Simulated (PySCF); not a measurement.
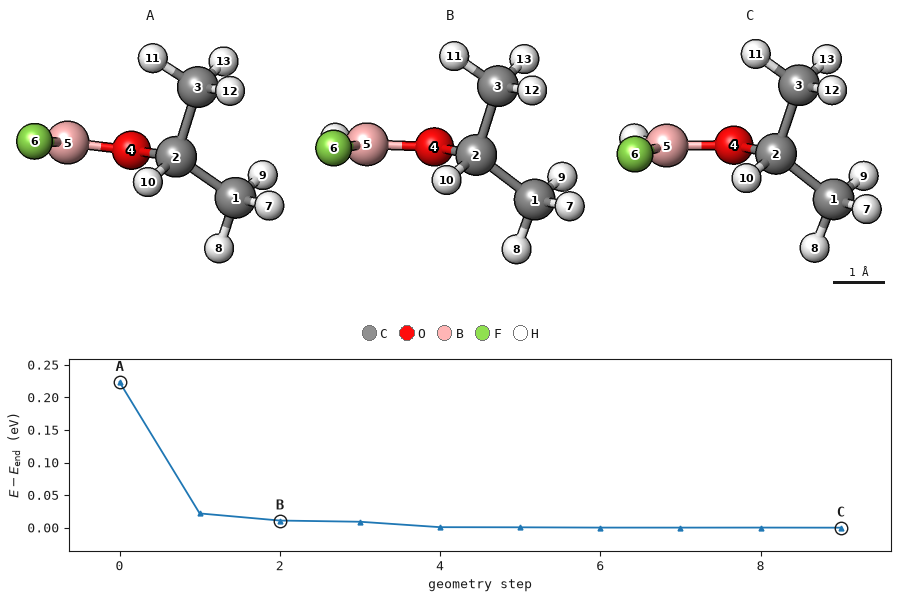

Frames of a relaxation of C3H8BFO, marked on the history of the run. A ball-and-stick model, seen from a free direction.

The start comes from GFN2-xTB. Its atoms were then displaced at random by about 0.01 Å.

Computed with PBE0-D3(BJ)/def2-SVP geometry optimisation, gas phase (PySCF 2.14.0, density-fitted response routines). 

**What happens along the run?**

The F atom moves most after the best rigid fit: 0.25 Å. Largest moves by element: F 0.25 Å, O 0.11 Å, H 0.10 Å, B 0.06 Å, C 0.06 Å. Among the contacts that change: B–O 1.281 → 1.337 Å, B–H 1.153 → 1.205 Å, C–H 1.063 → 1.101 Å, C–O 1.466 → 1.430 Å. Among the angles between lasting bonds that change: C–C–C 110.9° → 113.1°. Over 9 geometry steps the energy falls by 0.224 eV. The run took 58 s on 1 thread of Arm Neoverse V1, with other jobs on the host. From step 0 to 2: the F atom moves most (0.14 Å), energy −0.213 eV. From step 2 to 9: the F atom moves most (0.12 Å), energy −0.011 eV.
